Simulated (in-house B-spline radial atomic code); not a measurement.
**Tl⁴⁵⁺: excited configurations**

Aim: the energies of several excited configurations of Tl⁴⁵⁺ above a reference configuration, each from its own self-consistent run.

The numbers are computed with in-house B-spline radial atomic code version 1 (non-relativistic Hartree-Fock, average of configuration, point nucleus, basis-set limit), except any that are marked as measured or tabulated.

## 1. The atom as given

* element: thallium (Z = 81)
* charge: +45
* electrons: 36
* configuration: [Ar] 3d10 4s2 4p6
* Hamiltonian: non-relativistic
* nucleus: point

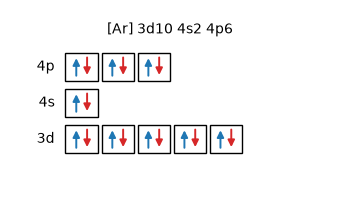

Outer shells as boxes.

Settings of the run:

```ini
Z = 81
electrons = 36.0
configuration = [Ar] 3d10 4s2 4p6
hamiltonian = nr
method = hf
spin_polarised = False
```

The reference is known from an earlier run: -17594.270786 hartree in all. Up to eight levels, counted from the top:

```
orbital  occupation  energy (eV)  <r> (bohr)
     1s           2     -79809.9     0.01869
     2s           2     -15392.9     0.07849
     2p           6     -14884.0     0.06637
     3s           2     -5297.27      0.1940
     3p           6     -5061.36      0.1844
     3d          10     -4631.32      0.1609
     4s           2     -2530.34      0.3826
     4p           6     -2414.95      0.3791
```

## 2. Run with [Ar] 3d8 4s2 4p6 4d1 6g1

Settings of the run:

```ini
Z = 81
electrons = 36.0
configuration = [Ar] 3d8 4s2 4p6 4d1 6g1
hamiltonian = nr
method = hf
spin_polarised = False
```

Results of the run (chosen fields of its result record, rounded):

```text
{
  "status": "converged",
  "iterations": 8,
  "energy [hartree]": {"total": -17365.5082314, "kinetic": 17365.5082359, "nuclear": -37937.788803, "coulomb": 3456.05074596, "exact_exchange": -249.27841027},
  "orbitals [hartree, bohr; first row names the columns]": [
    ["name", "occ", "eps", "<r>"],
    ["1s", 2.0, -2940.9775, 0.018688],
    ["2s", 2.0, -573.21216, 0.078387],
    ["2p", 6.0, -554.65511, 0.066274],
    ["3s", 2.0, -199.34999, 0.19247],
    ["3p", 6.0, -190.80837, 0.18281],
    ["3d", 8.0, -175.97238, 0.15899],
    ["4s", 2.0, -95.140834, 0.37758],
    ["4p", 6.0, -90.978432, 0.37346],
    ["4d", 1.0, -84.731335, 0.35873],
    ["6g", 1.0, -30.213121, 0.91939]
  ],
  "sum_r [bohr^k]": {"-1": 468.3678, "1": 7.619618, "2": 2.962095},
  "energy_minus_base [hartree]": 228.762555
}
```

Run time: 0.17 s. Hardware: 1 thread, shared host.

energy_minus_base is the energy less that of the reference run.

## 3. [Ne] 3s2 3p5 3d10 4s1 4p6 4d1 5f1

Settings of the run:

```ini
Z = 81
electrons = 36.0
configuration = [Ne] 3s2 3p5 3d10 4s1 4p6 4d1 5f1
hamiltonian = nr
method = hf
spin_polarised = False
```

Result record:

```text
{
  "status": "converged",
  "iterations": 8,
  "energy [hartree]": {"total": -17444.0202525, "kinetic": 17444.0202606, "nuclear": -38195.0462615, "coulomb": 3560.04951675, "exact_exchange": -253.043768423},
  "orbitals [hartree, bohr; first row names the columns]": [
    ["name", "occ", "eps", "<r>"],
    ["1s", 2.0, -2937.2285, 0.018686],
    ["2s", 2.0, -568.93417, 0.078443],
    ["2p", 6.0, -550.3877, 0.066371],
    ["3s", 2.0, -196.46661, 0.19366],
    ["3p", 5.0, -188.26945, 0.18444],
    ["3d", 10.0, -172.64071, 0.16019],
    ["4s", 1.0, -94.118908, 0.37987],
    ["4p", 6.0, -89.657446, 0.37577],
    ["4d", 1.0, -83.505041, 0.36204],
    ["5f", 1.0, -46.106706, 0.61763]
  ],
  "sum_r [bohr^k]": {"-1": 471.5438, "1": 7.118093, "2": 2.328507},
  "energy_minus_base [hartree]": 150.250534
}
```

Run time: 0.19 s. Hardware: 1 thread, shared host.

## 4. Configuration [Ne] 3s2 3p5 3d10 4s2 4p5 5f1 6p1

Settings of the run:

```ini
Z = 81
electrons = 36.0
configuration = [Ne] 3s2 3p5 3d10 4s2 4p5 5f1 6p1
hamiltonian = nr
method = hf
spin_polarised = False
```

Result record:

```text
{
  "status": "converged",
  "iterations": 16,
  "energy [hartree]": {"total": -17400.0883533, "kinetic": 17400.0883321, "nuclear": -38050.4765717, "coulomb": 3502.36914542, "exact_exchange": -252.06925924},
  "orbitals [hartree, bohr; first row names the columns]": [
    ["name", "occ", "eps", "<r>"],
    ["1s", 2.0, -2939.2477, 0.018685],
    ["2s", 2.0, -570.89924, 0.078419],
    ["2p", 6.0, -552.33576, 0.066377],
    ["3s", 2.0, -198.14297, 0.19322],
    ["3p", 5.0, -178.28617, 0.17155],
    ["3d", 10.0, -174.3211, 0.15999],
    ["4s", 2.0, -94.92699, 0.3788],
    ["4p", 5.0, -102.5614, 0.38655],
    ["5f", 1.0, -46.745906, 0.61104],
    ["6p", 1.0, -35.14544, 0.96673]
  ],
  "sum_r [bohr^k]": {"-1": 469.759, "1": 7.704709, "2": 3.204438},
  "energy_minus_base [hartree]": 194.182433
}
```

It took 0.36 s on 1 thread, shared host.

## 5. Energies above the reference

| net move | configuration | energy above the reference (eV) | largest <r> (bohr) |
| --- | --- | --- | --- |
| 3p, 4s → 4d, 5f | [Ne] 3s2 3p5 3d10 4s1 4p6 4d1 5f1 | 4088.53 | 0.618 |
| 3p, 4p → 5f, 6p | [Ne] 3s2 3p5 3d10 4s2 4p5 5f1 6p1 | 5283.97 | 0.967 |
| 2×3d → 4d, 6g | [Ar] 3d8 4s2 4p6 4d1 6g1 | 6224.95 | 0.919 |

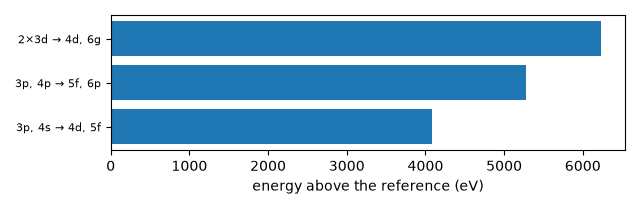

Energy of each configuration above the reference.

**Reading.** The lowest of them is 3p, 4s → 4d, 5f at 4088.53 eV and the highest 2×3d → 4d, 6g at 6224.95 eV. 3 of them lie more than 2 % above the ionisation threshold that Koopmans' theorem gives (2414.95 eV), where such states can decay by emitting an electron. Two partly filled shells share a symmetry and can mix in the average, which may lower the energy, for: 3p, 4p → 5f, 6p; 2×3d → 4d, 6g. These are averages over configurations, without correlation, not spectroscopic levels.
